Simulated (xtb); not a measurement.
ZnH2O2: geometry relaxation (part 1 of 2)

- system: ZnH2O2 (Zn(OH)2), SMILES [OH][Zn][OH]
- method: GFN2-xTB (xtb 6.7.1)

The geometry comes from this level: GFN2-xTB.

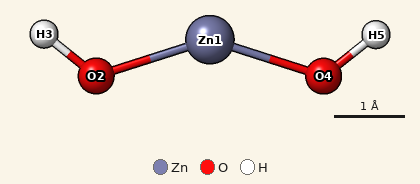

Fig. 1: The input geometry (ball-and-stick view, seen on its broad side; atoms are numbered from 1 in the order of the input). Sticks mark near contacts. Bond lengths as drawn: H–O 0.95 to 0.96 Å and O–Zn 1.71 Å.

Input (struc.xyz)
```
5
H2O2Zn
Zn     0.15118     0.09336    -0.00767
O     -0.46970     0.24223     1.57529
H     -0.04726     0.75581     2.26059
O     -0.11055    -0.60509    -1.54206
H      0.47633    -0.48631    -2.28615
```

Launch command:
```bash
xtb struc.xyz --gfn2 --ohess vtight | tee out.txt
```

Log
```
* xtb version 6.7.1
   ID    Z sym.   atoms
    1   30 Zn     1
    2    8 O      2, 4
    3    1 H      3, 5

           -------------------------------------------------
          |                Calculation Setup                |
           -------------------------------------------------

          program call               : xtb struc.xyz --gfn2 --ohess vtight
          coordinate file            : struc.xyz
          omp threads                :                     1

           -------------------------------------------------
          |                 G F N 2 - x T B                 |
           -------------------------------------------------

      * Hamiltonian:
        H0-scaling (s, p, d)           1.850000    2.230000    2.230000
        zeta-weighting                 0.500000
      * Dispersion:
        s8                             2.700000
        a1                             0.520000
        a2                             5.000000
        s9                             5.000000
      * Repulsion:
        kExp                           1.500000    1.000000
        rExp                           1.000000
      * Coulomb:
        alpha                          2.000000
        third order                    shell-resolved
        anisotropic                    true
        a3                             3.000000
        a5                             4.000000
        cn-shift                       1.200000
        cn-exp                         4.000000
        max-rad                        5.000000

          ...................................................
          :                      SETUP                      :
          :.................................................:
          :  # basis functions                  14          :
          :  # atomic orbitals                  14          :
          :  # shells                            8          :
          :  # electrons                        16          :
          :  max. iterations                   250          :
          :  Hamiltonian                  GFN2-xTB          :
          :  restarted?                      false          :
          :  GBSA solvation                  false          :
          :  PC potential                    false          :
          :  electronic temp.          300.0000000     K    :
          :  accuracy                    1.0000000          :
          :  -> integral cutoff          0.2500000E+02      :
          :  -> integral neglect         0.1000000E-07      :
          :  -> SCF convergence          0.1000000E-05 Eh   :
          :  -> wf. convergence          0.1000000E-03 e    :
          :  Broyden damping             0.4000000          :
          :  net charge                          0          :
          :  unpaired electrons                  0          :
          ...................................................

 iter      E             dE          RMSdq      gap      omega  full diag
   1     -9.6942300 -0.969423E+01  0.944E+00    3.78       0.0  T
   2     -9.6967929 -0.256292E-02  0.502E+00    4.96       1.0  T
   3     -9.6462137  0.505792E-01  0.310E+00    3.30       1.0  T
   4     -9.7268134 -0.805997E-01  0.806E-01    4.22       1.0  T
   5     -9.7269572 -0.143807E-03  0.162E-01    4.28       1.0  T
   6     -9.7269640 -0.678650E-05  0.694E-02    4.30       1.0  T
   7     -9.7269669 -0.293526E-05  0.410E-02    4.29       1.1  T
   8     -9.7269679 -0.964116E-06  0.887E-03    4.29       5.0  T
   9     -9.7269680 -0.695107E-07  0.287E-03    4.29      15.6  T
  10     -9.7269680 -0.746143E-08  0.119E-03    4.29      37.6  T
  11     -9.7269680 -0.116098E-07  0.276E-04    4.29     162.2  T
  12     -9.7269680 -0.181991E-09  0.218E-05    4.29    2054.9  T

   *** convergence criteria satisfied after 12 iterations ***

         #    Occupation            Energy/Eh            Energy/eV
      -------------------------------------------------------------
         1        2.0000           -0.6882394             -18.7279
         2        2.0000           -0.6819430             -18.5566
         3        2.0000           -0.5853253             -15.9275
         4        2.0000           -0.5425545             -14.7637
         5        2.0000           -0.5044074             -13.7256
         6        2.0000           -0.4688121             -12.7570
         7        2.0000           -0.4528758             -12.3234
         8        2.0000           -0.4507037             -12.2643 (HOMO)
         9                         -0.2928953              -7.9701 (LUMO)
        10                         -0.0607246              -1.6524
        11                         -0.0141002              -0.3837
        12                          0.0996747               2.7123
        13                          0.2139633               5.8222
        14                          0.6477855              17.6271
      -------------------------------------------------------------
                  HL-Gap            0.1578084 Eh            4.2942 eV
             Fermi-level           -0.3717995 Eh          -10.1172 eV

 SCC (total)                   0 d,  0 h,  0 min,  0.001 sec
 SCC setup                      ...        0 min,  0.000 sec (  3.072%)
 Dispersion                     ...        0 min,  0.000 sec (  1.172%)
 classical contributions        ...        0 min,  0.000 sec (  0.600%)
 integral evaluation            ...        0 min,  0.000 sec ( 10.426%)
 iterations                     ...        0 min,  0.001 sec ( 62.959%)
 molecular gradient             ...        0 min,  0.000 sec ( 17.230%)
 printout                       ...        0 min,  0.000 sec (  4.025%)

         :::::::::::::::::::::::::::::::::::::::::::::::::::::
         ::                     SUMMARY                     ::
         :::::::::::::::::::::::::::::::::::::::::::::::::::::
         :: total energy              -9.683717136787 Eh    ::
         :: gradient norm              0.000850435466 Eh/a0 ::
         :: HOMO-LUMO gap              4.294185010340 eV    ::
         ::.................................................::
         :: SCC energy                -9.726968228611 Eh    ::
         :: -> isotropic ES            0.121970753747 Eh    ::
         :: -> anisotropic ES         -0.002005539538 Eh    ::
         :: -> anisotropic XC         -0.002601103200 Eh    ::
         :: -> dispersion             -0.001347577110 Eh    ::
         :: repulsion energy           0.043251091824 Eh    ::
         :: add. restraining           0.000000000000 Eh    ::
         :: total charge               0.000000000000 e     ::
         :::::::::::::::::::::::::::::::::::::::::::::::::::::

      -----------------------------------------------------------
     |                   =====================                   |
     |                        A N C O P T                        |
     |                   =====================                   |
     |               Approximate Normal Coordinate               |
     |                Rational Function Optimizer                |
      -----------------------------------------------------------
      -----------------------------------------------------------
     |                   =====================                   |
     |                        A N C O P T                        |
     |                   =====================                   |
     |               Approximate Normal Coordinate               |
     |                Rational Function Optimizer                |
      -----------------------------------------------------------

          ...................................................
          :                      SETUP                      :
          :.................................................:
          :   optimization level         verytight          :
          :   max. optcycles                   200          :
          :   ANC micro-cycles                  20          :
          :   degrees of freedom                 9          :
          :.................................................:
          :   RF solver                   davidson          :
          :   write xtbopt.log                true          :
          :   linear?                        false          :
          :   energy convergence         0.1000000E-06 Eh   :
          :   grad. convergence          0.2000000E-03 Eh/α :
          :   maxmium RF displ.          1.0000000          :
          :   Hlow (freq-cutoff)         0.1000000E-01      :
          :   Hmax (freq-cutoff)         5.0000000          :
          :   S6 in model hess.         20.0000000          :
          ...................................................

generating ANC from exact Hessian ...
Using Lindh-Hessian (1995)
 Shifting diagonal of input Hessian by    0.0000000000000000
 Lowest  eigenvalues of input Hessian
    0.000000    0.000000    0.000000    0.000000    0.000000    0.000000
    0.031410    0.037232    0.053366    0.123850    0.224532    0.766550
    1.070646    1.410888    1.767842
 Highest eigenvalues
    0.123850    0.224532    0.766550    1.070646    1.410888    1.767842

........................................................................
.............................. CYCLE    1 ..............................
........................................................................

 iter      E             dE          RMSdq      gap      omega  full diag
   1     -9.7269680 -0.972697E+01  0.495E-06    4.29       0.0  T
   2     -9.7269680 -0.195399E-13  0.304E-06    4.29   14702.7  T
   3     -9.7269680 -0.941469E-13  0.143E-06    4.29   31237.4  T
     SCC iter.                  ...        0 min,  0.000 sec
     gradient                   ...        0 min,  0.000 sec
 * total energy  :    -9.6837171 Eh     change       -0.2234657E-11 Eh
   gradient norm :     0.0008504 Eh/α   predicted     0.0000000E+00 (-100.00%)
   displ. norm   :     0.0023381 α      lambda       -0.7655893E-06
   maximum displ.:     0.0012216 α      in ANC's #3, #5, #4, ...

........................................................................
.............................. CYCLE    2 ..............................
........................................................................

 iter      E             dE          RMSdq      gap      omega  full diag
   1     -9.7270551 -0.972706E+01  0.991E-03    4.29       0.0  T
   2     -9.7270551 -0.179097E-07  0.642E-03    4.29       7.0  T
   3     -9.7270551  0.293880E-07  0.426E-03    4.29      10.5  T
   4     -9.7270552 -0.941828E-07  0.269E-04    4.29     166.4  T
   5     -9.7270552 -0.795737E-10  0.163E-04    4.29     274.5  T
     SCC iter.                  ...        0 min,  0.000 sec
     gradient                   ...        0 min,  0.000 sec
 * total energy  :    -9.6837180 Eh     change       -0.8166039E-06 Eh
   gradient norm :     0.0004384 Eh/α   predicted    -0.3819462E-06 ( -53.23%)
   displ. norm   :     0.0040944 α      lambda       -0.7131188E-06
   maximum displ.:     0.0023637 α      in ANC's #3, #6, #5, ...

........................................................................
.............................. CYCLE    3 ..............................
........................................................................

 iter      E             dE          RMSdq      gap      omega  full diag
   1     -9.7270389 -0.972704E+01  0.161E-02    4.28       0.0  T
   2     -9.7270390 -0.729280E-07  0.106E-02    4.29       4.2  T
   3     -9.7270391 -0.888778E-07  0.678E-03    4.28       6.6  T
   4     -9.7270392 -0.177692E-06  0.482E-04    4.29      92.7  T
   5     -9.7270392 -0.595357E-09  0.205E-04    4.29     217.7  T
     SCC iter.                  ...        0 min,  0.000 sec
     gradient                   ...        0 min,  0.000 sec
 * total energy  :    -9.6837187 Eh     change       -0.7247566E-06 Eh
   gradient norm :     0.0003678 Eh/α   predicted    -0.3559144E-06 ( -50.89%)
   displ. norm   :     0.0028291 α      lambda       -0.2509041E-06
   maximum displ.:     0.0017230 α      in ANC's #3, #6, #1, ...

........................................................................
.............................. CYCLE    4 ..............................
........................................................................

 iter      E             dE          RMSdq      gap      omega  full diag
   1     -9.7269731 -0.972697E+01  0.110E-02    4.28       0.0  T
   2     -9.7269732 -0.337503E-07  0.710E-03    4.28       6.3  T
   3     -9.7269732 -0.405715E-07  0.461E-03    4.28       9.7  T
   4     -9.7269733 -0.825714E-07  0.372E-04    4.28     120.2  T
   5     -9.7269733 -0.361723E-09  0.147E-04    4.28     303.3  T
     SCC iter.                  ...        0 min,  0.000 sec
     gradient                   ...        0 min,  0.000 sec
 * total energy  :    -9.6837189 Eh     change       -0.2149207E-06 Eh
   gradient norm :     0.0001437 Eh/α   predicted    -0.1254442E-06 ( -41.63%)
   displ. norm   :     0.0004969 α      lambda       -0.1423930E-07
   maximum displ.:     0.0003762 α      in ANC's #3, #4, #6, ...

........................................................................
.............................. CYCLE    5 ..............................
........................................................................

 iter      E             dE          RMSdq      gap      omega  full diag
   1     -9.7269537 -0.972695E+01  0.201E-03    4.28       0.0  T
   2     -9.7269537 -0.348647E-09  0.121E-03    4.28      37.1  T
   3     -9.7269537  0.305346E-08  0.804E-04    4.28      55.6  T
   4     -9.7269537 -0.433709E-08  0.500E-05    4.28     894.3  T
     SCC iter.                  ...        0 min,  0.000 sec
     gradient                   ...        0 min,  0.000 sec
 * total energy  :    -9.6837189 Eh     change       -0.1502051E-07 Eh
   gradient norm :     0.0000364 Eh/α   predicted    -0.7863310E-08 ( -47.65%)
   displ. norm   :     0.0003533 α      lambda       -0.3668652E-09
   maximum displ.:     0.0002832 α      in ANC's #3, #4, #8, ...

   *** GEOMETRY OPTIMIZATION CONVERGED AFTER 5 ITERATIONS ***

------------------------------------------------------------------------
 total energy gain   :        -0.0000018 Eh       -0.0011 kcal/mol
 total RMSD          :         0.0042701 a0        0.0023 Å
 total power (kW/mol):        -0.0009301 (step)   -1.4287 (real)
------------------------------------------------------------------------

 ANCopt (total)                0 d,  0 h,  0 min,  0.003 sec
 optimizer setup                ...        0 min,  0.000 sec (  1.465%)
 model hessian                  ...        0 min,  0.000 sec (  1.487%)
 ANC generation                 ...        0 min,  0.000 sec (  1.007%)
 coordinate transformation      ...        0 min,  0.000 sec (  0.504%)
 single point calculation       ...        0 min,  0.003 sec ( 85.604%)
 optimization log               ...        0 min,  0.000 sec (  2.774%)
 hessian update                 ...        0 min,  0.000 sec (  0.310%)
 rational function              ...        0 min,  0.000 sec (  3.533%)

================
 final structure:
================
5
 xtb: 6.7.1
Zn           0.15354840713819        0.09615117734150       -0.00857838547812
O           -0.47011930859467        0.24301274522366        1.57455084231791
H           -0.04784102781146        0.75411528144585        2.26158685430567
O           -0.11131546489334       -0.60712869758507       -1.54219523792452
H            0.47572739416128       -0.48615050642594       -2.28536407322095

 Bond Distances (Angstroems)
 ---------------------------
Zn1-O2=1.7079        Zn1-O4=1.7078        O2-Zn1=1.7079        O2-H3=0.9548         H3-O2=0.9548         O4-Zn1=1.7078
O4-H5=0.9548         H5-O4=0.9548
 O  H  Rav=0.9548 sigma=0.0000  Rmin=0.9548  Rmax=0.9548     2
 Zn O  Rav=1.7079 sigma=0.0000  Rmin=1.7078  Rmax=1.7079     2

 selected bond angles (degree)
 --------------------
O4-Zn1-O2=144.21               H3-O2-Zn1=123.47               H5-O4-Zn1=123.47
```

Timing: the xtb run behind this (5 atoms in its input) took 0.05 s on one thread of AMD EPYC 9R45 (Zen 5). The host was shared with other jobs, which can slow a run.
